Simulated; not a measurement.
# Ligand exchange: C3H7Br + C2H9NSi → C3H9N + C2H7BrSi

Species: C3H7Br (1-bromopropane) `CCCBr`, singlet; C2H9NSi `CC[SiH2]N`, singlet; C3H9N (propylamine) `CCCN`, singlet; C2H7BrSi `CC[SiH2]Br`, singlet. The partners trade Br for NH2: C–Br and Si–NH2 bonds give way to C–NH2 and Si–Br.

Shapes, held fixed at every level: PBE0-D4/def2-TZVP. Flexible molecules stand in one conformer, not always the lowest. Programs: an electronic-structure code. Electronic energies: no zero-point or thermal term.

```
               level                    kind  ΔE (kJ/mol)  less CCSD(T)/def2-TZVPP
   PBE-D4/def2-TZVPP                     GGA        -28.7                     -5.5
r2SCAN-D4/def2-TZVPP                meta-GGA        -26.7                     -3.5
 B3LYP-D4/def2-TZVPP           global hybrid        -23.3                     -0.1
  PBE0-D4/def2-TZVPP           global hybrid        -30.9                     -7.7
  wB97M-V/def2-TZVPP  range-separated hybrid        -26.2                     -3.0
   B2PLYP/def2-TZVPP           double hybrid        -23.1                     +0.1
  CCSD(T)/def2-TZVPP   coupled cluster or CI        -23.2                      0.0
```

The highest level, CCSD(T)/def2-TZVPP, gives ΔE = -23.2 kJ/mol; the levels span -30.9 to -23.1. The column of differences is taken from that level and isn't an error. No measured value is set beside it here. Relativity is left out for Br. Outer-core shells of Br are correlated in most correlated rows, in sets that cover them unevenly.

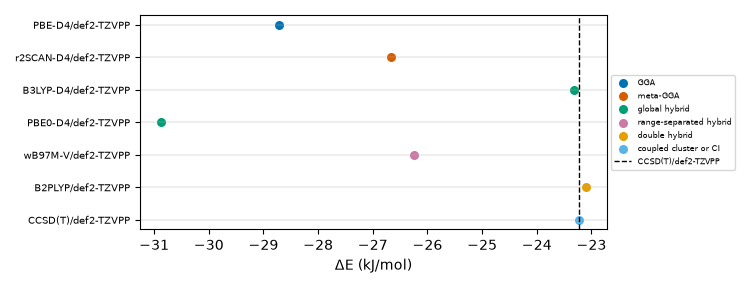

The values of the table, level by level.

Run times: 32 timed runs behind this (inputs of 11 to 13 atoms) took 2.1 s to 3.4 min of wall time each (median 4.8 s), on 1 to 4 threads of various Arm Neoverse and Intel Xeon processors. For example: PBE-D4/def2-TZVPP single point (4 runs), 2.1 to 2.6 s each on 4 threads; PBE0-D4/def2-TZVP vibrational analysis (2 runs), 1.9 to 2.2 min each on 4 threads. The times give a sense of scale, and aren't a controlled comparison. The hosts were shared, so the times are rough. The program was a development build.
